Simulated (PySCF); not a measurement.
## Geometry relaxation, with input and output: C₆H₃ClF₂

C₆H₃ClF₂ (1-chloro-2,5-difluorobenzene), SMILES Fc1ccc(F)c(Cl)c1, computed with PBE0-D3(BJ)/def2-SVP geometry optimisation, gas phase (PySCF 2.14.0).

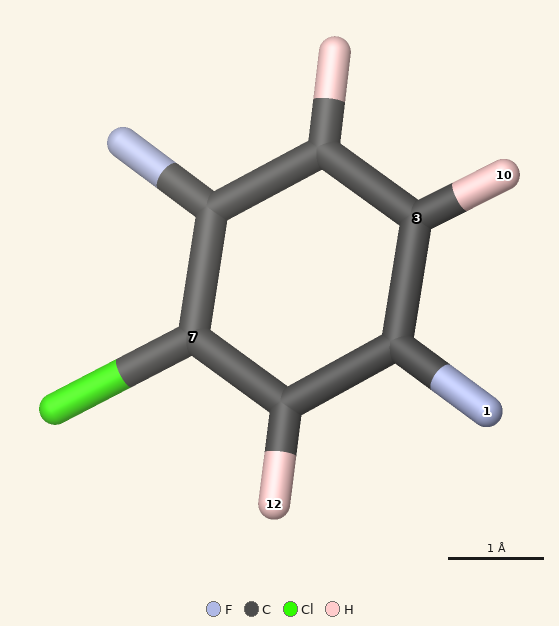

*The structure as given in the input (stick view, seen at a tilt; atoms are numbered from 1 in the order of the input).*

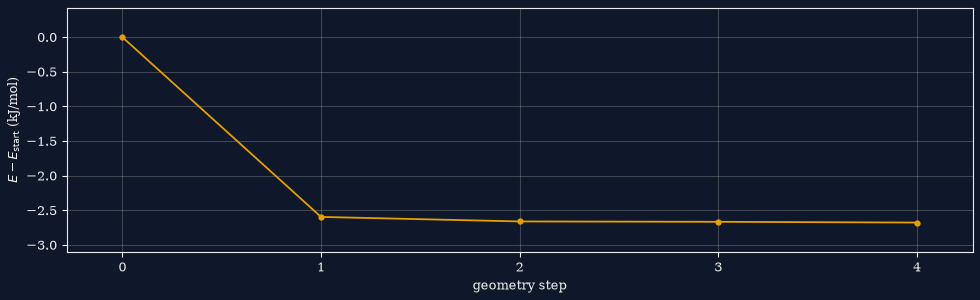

*Progress of the relaxation, step by step (steps are counted from 0).*

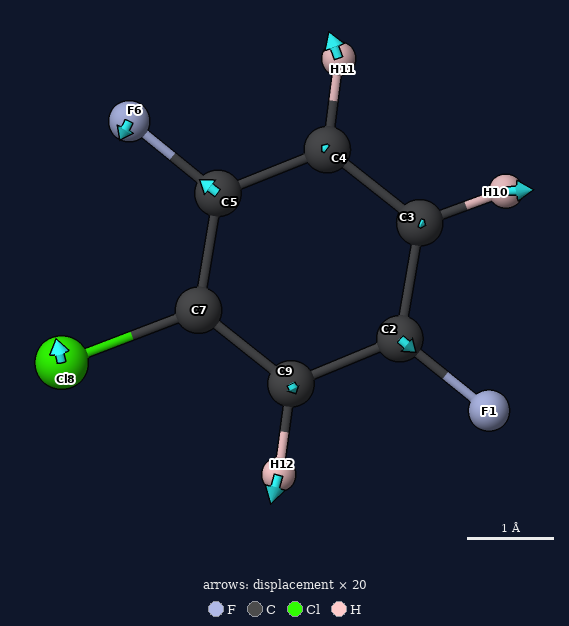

*The starting structure with the displacements as teal arrows, magnified 20 times (ball-and-stick view, seen on its broad side). The two geometries are laid on each other by the best rigid fit.*

The energy falls by 2.68 kJ/mol in 4 geometry steps. The largest force component goes from 0.78 to 0.0055 eV/Å. H12 moves most after the best rigid fit: 0.019 Å. By element the largest moves are H 0.019 Å, Cl 0.015 Å, C 0.014 Å, F 0.013 Å. Distances before and after: C5–F6 1.342 → 1.325 Å, F1–C2 1.344 → 1.330 Å, C3–H10 1.078 → 1.091 Å, C7–C9 1.386 → 1.393 Å. (Atoms are counted from 1 in the order of the input.)

The input that produced these results follows, with the program's output.

The input:
```
{"job": {"xc": "PBE0", "basis": "def2-SVP", "d3": "d3bj", "grid": 1, "kind": "geom"}, "charge": 0, "multiplicity": 1}
F     -1.954897    -1.908501     0.044436
C     -1.012412    -0.951284     0.020900
C     -1.401176     0.376868     0.029357
C     -0.421931     1.353353     0.003017
C      0.912059     0.987997    -0.029083
F      1.848813     1.948355    -0.054634
C      1.295632    -0.350688    -0.034461
Cl     2.961935    -0.780218    -0.069659
C      0.317384    -1.332896    -0.010481
H     -2.447741     0.632305     0.056806
H     -0.678218     2.400495     0.006801
H      0.582949    -2.377158    -0.015053
```

The first line tells a small driver script what to run in PySCF; the rest is the geometry in Å.

Run as:
```bash
OMP_NUM_THREADS=1 python <driver script> task.json out
```

Log:
```
step   0  E = -889.25634665  max force = 0.015162
step   1  E = -889.25733506  max force = 0.003797
step   2  E = -889.25736001  max force = 0.000468
step   3  E = -889.25736193  max force = 0.000543
step   4  E = -889.25736609  max force = 0.000107
optimisation converged
```

Trajectory as extended XYZ (Å, eV, eV/Å), 5 frames, from step=0 to step=4:
```
12
Properties=species:S:1:pos:R:3:forces:R:3 step=0 energy=-24197.89772
F    -1.9549   -1.9085    0.0444    0.3706   0.3726  -0.0088
C    -1.0124   -0.9513    0.0209   -0.5755  -0.5877   0.0150
C    -1.4012    0.3769    0.0294    0.0932  -0.1648  -0.0034
C    -0.4219    1.3534    0.0030    0.1747  -0.2246  -0.0039
C     0.9121    0.9880   -0.0291    0.7536   0.7797  -0.0188
F     1.8488    1.9484   -0.0546   -0.3979  -0.4977   0.0145
C     1.2956   -0.3507   -0.0345    0.1914   0.0289  -0.0058
Cl    2.9619   -0.7802   -0.0697   -0.0237   0.0781  -0.0030
C     0.3174   -1.3329   -0.0105   -0.1583   0.1058   0.0060
H    -2.4477    0.6323    0.0568   -0.4818   0.0808   0.0075
H    -0.6782    2.4005    0.0068   -0.0650   0.4862   0.0024
H     0.5829   -2.3772   -0.0150    0.1189  -0.4573  -0.0016
12
Properties=species:S:1:pos:R:3:forces:R:3 step=1 energy=-24197.92461
F    -1.9718   -1.8919    0.0108   -0.0636  -0.0772   0.0081
C    -1.0313   -0.9555    0.0050    0.0782   0.0965  -0.0144
C    -1.4019    0.3833    0.0189   -0.0932  -0.0085   0.0041
C    -0.4093    1.3581    0.0102    0.0140   0.1196  -0.0029
C     0.9299    0.9929   -0.0122   -0.1022  -0.1952   0.0223
F     1.8721    1.9192   -0.0142    0.0625   0.1244  -0.0144
C     1.2885   -0.3589   -0.0266    0.0306   0.0525  -0.0011
Cl    2.9556   -0.7831   -0.0549    0.0208  -0.0291   0.0021
C     0.3028   -1.3421   -0.0178    0.0110  -0.0743   0.0006
H    -2.4612    0.6477    0.0379    0.0396  -0.0027  -0.0052
H    -0.6595    2.4218    0.0204    0.0085  -0.0429   0.0040
H     0.5713   -2.3998   -0.0277   -0.0061   0.0368  -0.0033
12
Properties=species:S:1:pos:R:3:forces:R:3 step=2 energy=-24197.92529
F    -1.9543   -1.9093    0.0260   -0.0128   0.0033  -0.0047
C    -1.0221   -0.9614    0.0110    0.0121  -0.0116   0.0081
C    -1.4066    0.3738    0.0221   -0.0007   0.0114  -0.0020
C    -0.4196    1.3554    0.0072   -0.0071  -0.0020   0.0042
C     0.9218    0.9972   -0.0177   -0.0190   0.0241  -0.0152
F     1.8521    1.9402   -0.0353    0.0191  -0.0144   0.0107
C     1.2949   -0.3495   -0.0281   -0.0070  -0.0100   0.0041
Cl    2.9642   -0.7668   -0.0581   -0.0023   0.0056  -0.0017
C     0.3145   -1.3396   -0.0134    0.0081  -0.0008  -0.0030
H    -2.4667    0.6308    0.0416    0.0093  -0.0056   0.0009
H    -0.6744    2.4171    0.0153    0.0009  -0.0114  -0.0028
H     0.5889   -2.3949   -0.0215   -0.0007   0.0114   0.0015
12
Properties=species:S:1:pos:R:3:forces:R:3 step=3 energy=-24197.92535
F    -1.9613   -1.9029   -0.0165    0.0147   0.0104   0.0101
C    -1.0245   -0.9587   -0.0086   -0.0196  -0.0130  -0.0153
C    -1.4055    0.3774    0.0103    0.0144   0.0019   0.0017
C    -0.4165    1.3571    0.0147   -0.0033  -0.0172  -0.0037
C     0.9238    0.9949    0.0006    0.0260   0.0279   0.0234
F     1.8596    1.9334    0.0112   -0.0173  -0.0177  -0.0156
C     1.2935   -0.3528   -0.0183   -0.0058  -0.0088  -0.0017
Cl    2.9621   -0.7733   -0.0352   -0.0034   0.0035   0.0018
C     0.3112   -1.3407   -0.0232    0.0001   0.0114   0.0023
H    -2.4649    0.6360    0.0224   -0.0058   0.0005  -0.0045
H    -0.6693    2.4186    0.0289   -0.0005   0.0066   0.0046
H     0.5836   -2.3960   -0.0372    0.0006  -0.0056  -0.0032
12
Properties=species:S:1:pos:R:3:forces:R:3 step=4 energy=-24197.92546
F    -1.9616   -1.9027   -0.0096    0.0029  -0.0002   0.0021
C    -1.0249   -0.9588   -0.0064   -0.0026   0.0023  -0.0024
C    -1.4052    0.3775    0.0113    0.0005  -0.0021   0.0003
C    -0.4162    1.3570    0.0138    0.0017   0.0005  -0.0006
C     0.9242    0.9951   -0.0011    0.0043  -0.0055   0.0036
F     1.8603    1.9325    0.0025   -0.0051   0.0028  -0.0027
C     1.2930   -0.3529   -0.0188    0.0013   0.0021   0.0004
Cl    2.9617   -0.7730   -0.0367    0.0004  -0.0014   0.0001
C     0.3108   -1.3407   -0.0215   -0.0015   0.0007   0.0002
H    -2.4647    0.6363    0.0234   -0.0018   0.0010  -0.0015
H    -0.6691    2.4186    0.0273   -0.0003   0.0022   0.0010
H     0.5832   -2.3961   -0.0350    0.0003  -0.0022  -0.0007
```

Results in brief:

| quantity | value |
| --- | --- |
| outcome | converged |
| total energy | −889.257366 hartree |
| dipole moment | 1.27 D |
| point group | Cs |
| hardware | 1 CPU thread, shared host |
| wall time | 52 s |
| peak memory | 0.57 GiB |

Hardware used: one thread of Arm Neoverse V1. The machine was shared with other jobs.
